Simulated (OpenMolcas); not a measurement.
Excited-state calculation, with input and output: ZnH₂ (part 1 of 4)

ZnH₂, computed with CASPT2/ANO-S-VDZ (OpenMolcas 26.06).

The geometry comes from this level: PBE0-D4/def2-TZVP.

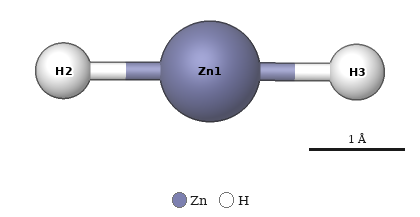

*The input geometry (ball-and-stick view, seen on its broad side; atoms are numbered from 1 in the order of the input). Sticks mark near contacts.*

Bond lengths as drawn: H–Zn 1.54 Å.

### Input file
```
&gateway
  coord
  coord.xyz
  basis
  ANO-S-VDZ
  group
  NoSym

&seward

&rasscf
  fileorb
  $CurrDir/step2.RasOrb
  spin
  1
  nactel
  6 0 0
  inactive
  13
  ras2
  6
  ciroot
  3 3 1
  orblisting
  Nothing

&caspt2
  xmultistate
  all
  dwms
  1
  dwtype
  2
  ipea
  0
  shift
  0.2

&rassi
  nrofjobiphs
  1 all
  iphnames
  JOBMIX
  ejob
```

### File coord.xyz
```
3

Zn    -0.003700    -0.021600    -0.004400
H      0.590600     1.324200     0.465500
H     -0.597900    -1.367400    -0.474400
```

Hardware: 1 thread of Arm Neoverse V2, 128 GiB of memory available, shared host.

Command:
```bash
export MOLCAS_MEM=1860
pymolcas step9.input > step9.log
```

### The program's output
```
--- Start Module: gateway ---

                                              &GATEWAY

                       available to each process: 1.9 GB of memory, 1 thread

++    Symmetry information:
      ---------------------

                    Character Table for C1

                             E
                    a        1  x, y, xy, Rz, z, xz, Ry, yz, Rx, I
--

++    Basis set information:
      ----------------------

      Basis set label: ZN.ANO-S...5S4P2D.

      Electronic valence basis set:
      ------------------
      Associated Effective Charge  30.000000 au
      Associated Actual Charge     30.000000 au
      Nuclear Model: Point charge

      Shell  nPrim  nBasis  Cartesian Spherical Contaminant
         s      17       5        X
         p      12       4        X
         d       9       2                 X

      Basis set label: H.ANO-S...2S.

      Electronic valence basis set:
      ------------------
      Associated Effective Charge   1.000000 au
      Associated Actual Charge      1.000000 au
      Nuclear Model: Point charge

      Shell  nPrim  nBasis  Cartesian Spherical Contaminant
         s       7       2        X
--

++    Molecular structure info:
      -------------------------

                    ************************************************
                    **** Cartesian Coordinates / bohr, angstrom ****
                    ************************************************

     Center  Label                x              y              z                     x              y              z
        1      ZN1             -0.006992      -0.040818      -0.008315             -0.003700      -0.021600      -0.004400
        2      H2               1.116072       2.502375       0.879668              0.590600       1.324200       0.465500
        3      H3              -1.129867      -2.584012      -0.896486             -0.597900      -1.367400      -0.474400

                    ***************************************
                    *    InterNuclear Distances / bohr    *
                    ***************************************

               1 ZN1           2 H2            3 H3
    1 ZN1      0.000000
    2 H2       2.918496        0.000000
    3 H3       2.918481        5.836977        0.000000

                    *******************************************
                    *    InterNuclear Distances / angstrom    *
                    *******************************************

               1 ZN1           2 H2            3 H3
    1 ZN1      0.000000
    2 H2       1.544402        0.000000
    3 H3       1.544393        3.088795        0.000000

                    **************************************
                    *    Valence Bond Angles / degree    *
                    **************************************
                          Atom centers                 Phi
                      2 H2       1 ZN1      3 H3       179.99
--

            Nuclear Potential Energy             20.72990973 au

--- Stop Module: gateway /rc=_RC_ALL_IS_WELL_ ---

--- Start Module: seward ---

                                              &SEWARD

                       available to each process: 1.9 GB of memory, 1 thread

               SEWARD will generate:
                  Multipole Moment integrals up to order  2
                  Kinetic Energy integrals
                  Nuclear Attraction integrals (point charge)
                  One-Electron Hamiltonian integrals
                  Velocity integrals
                  Orbital angular momentum around ( -0.0070  -0.0408  -0.0083 )
                  Velocity quadrupole around ( -0.0070  -0.0408  -0.0083 )
                  Two-Electron Repulsion integrals

                   Integrals are discarded if absolute value <: 1.00E-14
                   Integral cutoff threshold is set to       <: 1.00E-16

            Nuclear Potential Energy             20.72990973 au

      Basis set specifications :
      Symmetry species         a
      Basis functions           31

--- Stop Module: seward /rc=_RC_ALL_IS_WELL_ ---

--- Start Module: rasscf ---

                                              &RASSCF

                       available to each process: 1.9 GB of memory, 1 thread

      Header of the ONEINT file:
      --------------------------

      OrdInt status: non-squared

      Cartesian coordinates in angstrom:
      -----------------------------------------------------
      No.  Label        X            Y            Z
      -----------------------------------------------------
       1   ZN1       -0.00370000  -0.02160000  -0.00440000
       2   H2         0.59060000   1.32420000   0.46550000
       3   H3        -0.59790000  -1.36740000  -0.47440000
      -----------------------------------------------------
      Nuclear repulsion energy =   20.72990973

++    Wave function specifications:
      -----------------------------

      Number of closed shell electrons          26
      Number of electrons in active shells       6
      Max number of holes in RAS1 space          0
      Max nr of electrons in RAS3 space          0
      Number of inactive orbitals               13
      Number of active orbitals                  6
      Number of secondary orbitals              12
      Spin quantum number                      0.0
      State symmetry                             1
--

++    Orbital specifications:
      -----------------------

      Symmetry species                           1
                                                 a
      Frozen orbitals                            0
      Inactive orbitals                         13
      Active orbitals                            6
      RAS1 orbitals                              0
      RAS2 orbitals                              6
      RAS3 orbitals                              0
      Secondary orbitals                        12
      Deleted orbitals                           0
      Number of basis functions                 31
--

++    CI expansion specifications:
      ----------------------------

      Number of CSFs                           175
      Number of spin combinations              210
      Number of determinants                   400
      Number of root(s) required                 3
      Root chosen for geometry opt.              3
      CI roots used                              1     2     3
      weights                                0.333 0.333 0.333
      highest root included in the CI            3
      max. size of the explicit Hamiltonian    175
--

++    Optimization specifications:
      ----------------------------

      RASSCF algorithm: Conventional
      Maximum number of macro iterations       200
      Maximum number of SX iterations          100
      Threshold for RASSCF energy            1.000E-08
      Threshold for max MO rotation          1.000E-01
      Threshold for max BLB element          1.000E-04
      Level shift parameter                  5.000E-01
      Make Quasi-Newton update
--

      The MO-coefficients are taken from the file:
      step2.RasOrb
      Title: RASSCF average (pseudo-natural) orbitals

      Total molecular charge    0.00

      ************************************************************************************************************************
      *                                            Wave function control section                                             *
      ************************************************************************************************************************

                                         RASSCF iterations: Energy and convergence statistics
                                         ----------------------------------------------------

          iter iter root      energy       change     param      element    value   shift minimum  type update hh:mm:ss
 Nr of preliminary CI iterations:   1
      Total energies have been shifted. Add                -1000.00 au
        1   1    4    0  -778.72818720    0.00E+00   2.88E-05   19  20 1  4.16E-06   0.21   0.00    SX    NO    0:00:00
        2   1    3    0  -778.72818720   -2.74E-10  -2.26E-05   19  20 1  3.96E-06   0.21   0.00    SX    NO    0:00:00
        3   1    3    0  -778.72818720   -2.13E-10   2.13E-05   19  20 1  3.75E-06   0.21   0.00    SX    NO    0:00:00
        4   1    3    0  -778.72818720   -1.93E-10  -2.02E-05   19  20 1  3.55E-06   0.21   0.00    SX    NO    0:00:00
      Convergence after  4 iterations
        5   1    3    0  -778.72818720   -1.66E-10  -2.02E-05   19  20 1  3.36E-06   0.21   0.00    SX    NO    0:00:00

      ************************************************************************************************************************
                                                      Wave function printout:
                       occupation of active orbitals, and spin coupling of open shells (u,d: Spin up or down)
      ************************************************************************************************************************

      Note: transformation to natural orbitals
      has been made, which may change the order of the CSFs.

      printout of CI-coefficients larger than  0.05 for root  1
      energy=   -1778.979512
      conf/sym  111111     Coeff  Weight
             1  222000  -0.98468 0.96960
             3  22u0d0  -0.06526 0.00426
            11  220200   0.10544 0.01112
            18  2udud0   0.07911 0.00626
            29  202200   0.05060 0.00256

      printout of CI-coefficients larger than  0.05 for root  2
      energy=   -1778.617178
      conf/sym  111111     Coeff  Weight
             4  22u00d  -0.94463 0.89233
            15  2200ud   0.07122 0.00507
            20  2udu0d   0.28361 0.08044
            48  2uud0d   0.06163 0.00380
            74  20u20d  -0.11412 0.01302

      printout of CI-coefficients larger than  0.05 for root  3
      energy=   -1778.587871
      conf/sym  111111     Coeff  Weight
             3  22u0d0   0.07048 0.00497
             5  2u2d00  -0.87982 0.77409
            11  220200   0.41354 0.17101
            16  220002  -0.06027 0.00363
            29  202200  -0.13307 0.01771
            34  202002   0.12400 0.01538
            62  2u0d02  -0.06008 0.00361

      Natural orbitals and occupation numbers for root  1
      sym 1:   1.998863   1.981324   1.968167   0.035663   0.010494   0.005489

      Natural orbitals and occupation numbers for root  2
      sym 1:   1.999261   1.888662   0.999885   0.109359   0.002833   1.000000

      Natural orbitals and occupation numbers for root  3
      sym 1:   1.996965   1.021859   1.629396   1.291123   0.013086   0.047571

      ************************************************************************************************************************
      *                                                    Final results                                                     *
      ************************************************************************************************************************

++    Final optimization conditions:
      ------------------------------

      Average CI energy                           -1778.72818720
      RASSCF energy for state  3                  -1778.58787140
      Super-CI energy                                -0.00000000
      RASSCF energy change                           -0.00000000
      Max change in MO coefficients               1.759E-05
      Max non-diagonal density matrix element    -2.020E-05
      Maximum BLB matrix element                  3.356E-06
      (orbital pair  19,  20 in symmetry   1)
      Norm of electronic gradient            6.448E-02
--

      Final state energy(ies):
      ------------------------

::    RASSCF root number  1 Total energy:  -1778.97951249
::    RASSCF root number  2 Total energy:  -1778.61717772
::    RASSCF root number  3 Total energy:  -1778.58787140
      Von Neumann Entropy (Root   1) =  0.20369

      Mulliken population analysis for root number:  1
      -----------------------------------------------

++    Molecular charges:
      ------------------

      Mulliken charges per centre
      ---------------------------

                ZN1     H2      H3
      Total   29.4404  1.2798  1.2798

      N-E      0.5596 -0.2798 -0.2798

      Total electronic charge=   32.000000

      Total            charge=   -0.000000
--

      Expectation values of various properties for root number:  1
      -----------------------------------------------------------

++    Molecular properties:
      ---------------------

      Charge (e):
                      =   -0.0000
      Dipole Moment (debye):
      Origin of the operator (angstrom)=   -0.0037   -0.0216   -0.0044
                   X= -3.9899E-04               Y= -1.2713E-05               Z=  3.8893E-04           Total=  5.5734E-04
      Quadrupole Moment (debye*angstrom):
      Origin of the operator (angstrom)=   -0.0037   -0.0216   -0.0044
                  XX= -1.6132E+01              XY= -2.7948E+00              XZ= -9.6270E-01              YY= -2.1216E+01
                  YZ= -2.2119E+00              ZZ= -1.5671E+01
      In traceless form (debye*angstrom)
                  XX=  2.3117E+00              XY= -4.1922E+00              XZ= -1.4440E+00              YY= -5.3147E+00
                  YZ= -3.3179E+00              ZZ=  3.0030E+00
--

      LoProp population analysis for root number:  1
      -----------------------------------------------

++    LoProp analysis:
      ----------------

++    Static properties:
      ------------------

      LoProp Charges per center

                   ZN1      H2       H3
      Nuclear     30.0000   1.0000   1.0000
      Electronic -29.0614  -1.4693  -1.4693

      Total        0.9386  -0.4693  -0.4693
--

      Natural Bond Order analysis for root number:  1

++    Natural Bond Order analysis
      ---------------------------
      Based on LoProp computed density
      -------------------------------------------------------------------------------------
      Atom A       Atom B       Bond Order
      -------------------------------------------------------------------------------------
      NBO located      1.007 non-bonded electrons on atom ZN1
      NBO located      0.996 non-bonded electrons on atom ZN1
      NBO located      1.005 non-bonded electrons on atom ZN1
      NBO located      1.004 non-bonded electrons on atom ZN1
      NBO located      0.995 non-bonded electrons on atom ZN1
      NBO located      1.002 non-bonded electrons on atom ZN1
      NBO located      1.000 non-bonded electrons on atom ZN1
      NBO located      0.999 non-bonded electrons on atom ZN1
      NBO located      1.000 non-bonded electrons on atom ZN1
      NBO located      0.999 non-bonded electrons on atom ZN1
      NBO located      1.000 non-bonded electrons on atom ZN1
      NBO located      1.000 non-bonded electrons on atom ZN1
      NBO located      1.000 non-bonded electrons on atom ZN1
      NBO located      1.000 non-bonded electrons on atom ZN1
      The remaining    2.469 electrons are to be considered as diffuse
--

--

      Von Neumann Entropy (Root   2) =  1.32126

      Mulliken population analysis for root number:  2
      -----------------------------------------------

++    Molecular charges:
      ------------------

      Mulliken charges per centre
      ---------------------------

                ZN1     H2      H3
      Total   30.0077  0.9962  0.9962

      N-E     -0.0077  0.0038  0.0038

      Total electronic charge=   32.000000
```

Run time: the OpenMolcas run behind this (3 atoms in its input) took 3 s (wall time) on one thread of Arm Neoverse V2. The machine was shared with other jobs, which can slow a run.
